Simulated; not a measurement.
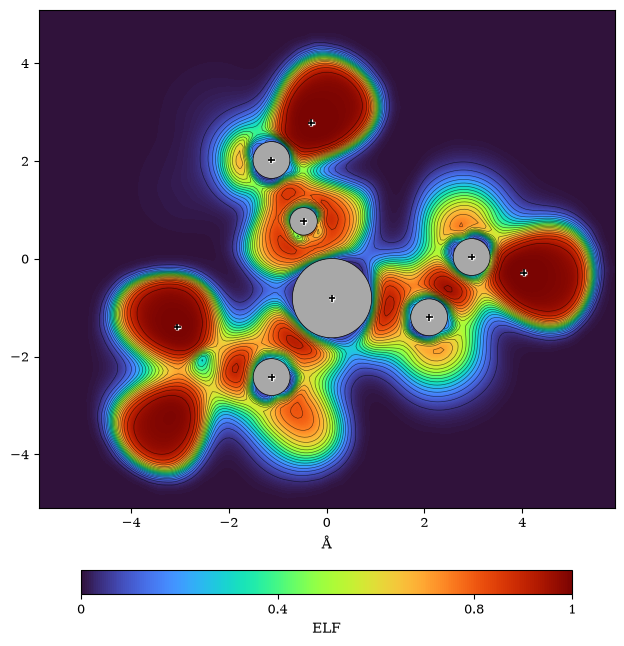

The ELF on a plane through atoms (crosses mark nuclei in the plane; grey discs cover the cores).

Theory: UKS PBE0-D4/def2-TZVP.

Candidates:
A. C9H5ClO3W (triplet)
B. C7H17AlO (charge +1, doublet)
C. C6H20In2N2 (charge +1, doublet)

### Which system is this?

Candidate B: C7H17AlO on the plane of atoms C2, Al1 and C9, which holds Al, C, H and O. C–O (1.42 Å): the ELF peaks at about 0.85 between the atoms (a shared but strongly polarised pair). C–C (1.51 Å): the ELF peaks at about 0.95 between the atoms, as expected for localised, covalent bonding.

Time and hardware: 3 timed runs behind this (PBE0-D4/def2-TZVP single point) took 4.1 to 14 s of wall time each, on one NVIDIA H100 GPU, with 2 threads of AMD EPYC 7R13. Shared hosts and GPUs; development build.
